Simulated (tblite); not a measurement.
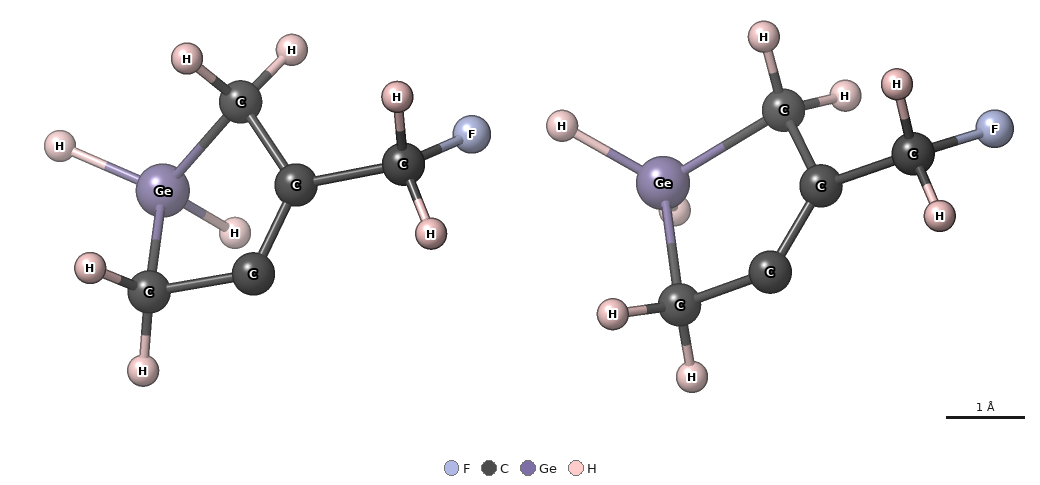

Two geometries of C$_{5}$H$_{8}$FGe (multiplicity 2), drawn at one scale. One is the start of a relaxation, the other its converged end. The picture is a ball-and-stick view, seen at a tilt.

Computed with GFN2-xTB geometry optimisation, gas phase (tblite). 

Question: Which of the two is the end point?

Answer: The right one is the relaxed one. The largest move after the best rigid fit is that of an H atom, 1.13 Å. Largest moves by element: H 1.13 Å, C 0.45 Å, F 0.41 Å, Ge 0.29 Å. Near-neighbour distances that change, for instance: C–C 1.478 → 1.530 Å, C–Ge 1.986 → 2.039 Å, C–Ge 1.948 → 1.990 Å, C–C 1.481 → 1.449 Å. Among the angles between lasting bonds that change: H–Ge–H 118.3° → 107.4°, H–C–H 116.4° → 108.4°, C–C–C 120.0° → 127.3°. The energy falls by 46.7 kJ/mol in 68 geometry steps. Cost: 0.36 s on 1 thread of Arm Neoverse V2, on a shared host.
